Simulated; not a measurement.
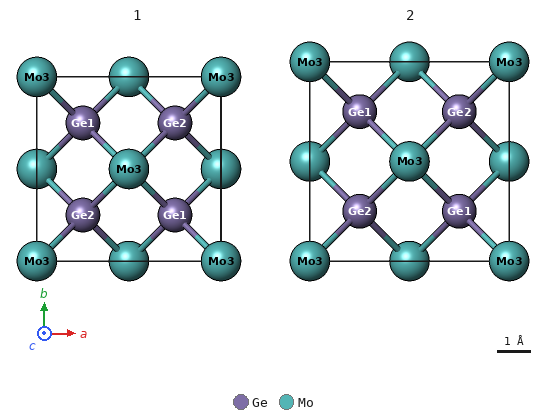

Two geometries of crystalline Ge$_{2}$Mo (built on the fluorite_225 type) (coarse preliminary run), drawn at one scale. One is the start of a relaxation, the other its converged end. Style: ball-and-stick. Shown: the conventional cell (4 times the calculation's cell), along the c axis. Lengths and directions refer to the drawn axes.

Theory: DFT PBE, scalar-relativistic, plane waves, PAW. Set-up: plane-wave cutoff 420 eV; k-point mesh 6 × 6 × 6; occupations gaussian; smearing width 0.1 eV; no spin polarisation; cell and atoms relaxed; force threshold 0.04 eV/Å; at most 70 steps.

Which of the two is the end point?

Structure 2 is the relaxed one. Case: fluorite type (Fm-3m, No. 225). After 4 accepted moves (6 points after the start) the energy has fallen by 438 meV per atom. All forces vanish by symmetry, so only the cell relaxes. The pressure goes from 43.56 to 0.04 GPa. At 2 points the geometry stayed and the basis and grid were re-selected for the new cell (energy shift of 3.4 meV per atom at most each time). No atom moves by more than 0.005 Å relative to the cell. The drawn cell changes as follows: a = b = c 5.633 → 6.095 Å (+8.2 %); the volume changes by +26.7 %. Some distances before and after: Ge1–Mo3 2.439 → 2.639 Å. The space group stays Fm-3m (No. 225).

Cost: the PBE cell relaxation behind this (3 atoms in its input) needed 9.6 s (wall time) on one thread of Arm Neoverse V2, with a peak memory of 0.32 GiB. The command was `dft run input.yaml --threads 1 --pin off --max-ram 2560MiB --backend cpu --events-out ev --progress --plain --runs-dir out`. The host was shared with other jobs. The program was a development build.
